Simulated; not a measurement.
# Formation energy of Cu_Si in SiC

Cu on a Si site (Cu_Si) in SiC (F4̄3m), in a supercell of 54 atoms. The total energies were computed with r²SCAN. Formation energies are given with chemical potentials of the pure elements. For Si that is the Si-rich limit. Other conditions shift all charge states alike, by an amount that depends on the compounds of Cu too. The solid line is the lowest formation energy, dotted lines continue each charge state, and the slope is the charge.

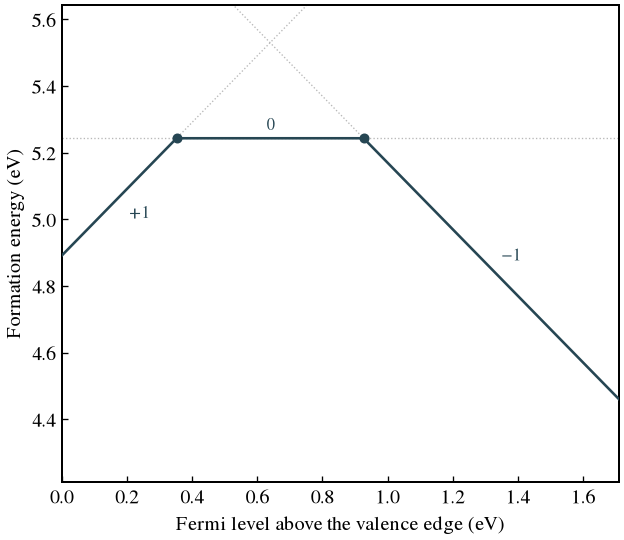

As the Fermi level rises through the gap, the lowest state goes +1 → 0 → −1. The transition levels are ε(+1/0) = 0.35 eV and ε(0/−1) = 0.93 eV above the valence edge.

| charge state | formation energy at the valence edge (eV) | at the conduction edge (eV) |
| --- | --- | --- |
| +1 | 4.89 | 6.60 |
| 0 | 5.24 | 5.24 |
| −1 | 6.17 | 4.46 |

Charge states from +1 to −1 were run. Charged states carry corrections for the periodic images and the potential's zero, of up to 0.18 eV. The gap is 1.71 eV in r²SCAN, as a rule still less than the measured one. Cu is taken from the pure element. If one of its compounds is more stable under these conditions, the defect costs more, by the same amount in every charge state.

Wall times in the study that this comes from, which may hold more runs than are used here, all on 4 threads of Arm Neoverse V2, shared host:

| run | level | formula | atoms | charge | k-mesh | cutoff | runs | wall time |
| --- | --- | --- | --- | --- | --- | --- | --- | --- |
| relaxation of atoms | r2SCAN | CuSi26C27 | 54 | -1 | 2×2×2 | 500 eV | 1 | 4.2 min |
| relaxation of atoms | r2SCAN, spin-polarised | CuSi26C27 | 54 | -1 | 2×2×2 | 500 eV | 1 | 5 min |
| relaxation of atoms | r2SCAN, spin-polarised | CuSi26C27 | 54 | 0 | 2×2×2 | 500 eV | 1 | 6.2 min |
| relaxation of atoms | r2SCAN | CuSi26C27 | 54 | +1 | 2×2×2 | 500 eV | 1 | 2.4 min |
| relaxation of atoms | r2SCAN, spin-polarised | CuSi26C27 | 54 | +1 | 2×2×2 | 500 eV | 1 | 5.4 min |
| relaxation of atoms | r2SCAN | SiC | 2 | 0 | 6×6×6 | 500 eV | 1 | 0.94 s |
| SCF, from a saved state | r2SCAN | CuSi26C27 | 54 | -1 | 2×2×2 | 500 eV | 1 | 31 s |
| SCF, from a saved state | r2SCAN, spin-polarised | CuSi26C27 | 54 | 0 | 2×2×2 | 500 eV | 4 | 1.9 to 2 min each |
| SCF and fields at the nuclei, from a saved state | r2SCAN, spin-polarised | CuSi26C27 | 54 | -1 | 2×2×2 | 500 eV | 1 | 49 s |
| SCF and fields at the nuclei, from a saved state | r2SCAN, spin-polarised | CuSi26C27 | 54 | 0 | 2×2×2 | 500 eV | 1 | 51 s |
| SCF, from a saved state | r2SCAN | CuSi26C27 | 54 | +1 | 2×2×2 | 500 eV | 1 | 21 s |
| SCF and fields at the nuclei, from a saved state | r2SCAN, spin-polarised | CuSi26C27 | 54 | +1 | 2×2×2 | 500 eV | 1 | 46 s |
| SCF and bands | r2SCAN | SiC | 2 | 0 | 6×6×6 | 500 eV | 1 | 1.6 s |
| place-levels (post-processing) | r2SCAN | CuSi26C27 | 54 | 0 | – | – | 1 | 0.44 s |

Each time is that of one step. Some steps read the files of earlier runs, which need not all be listed here.
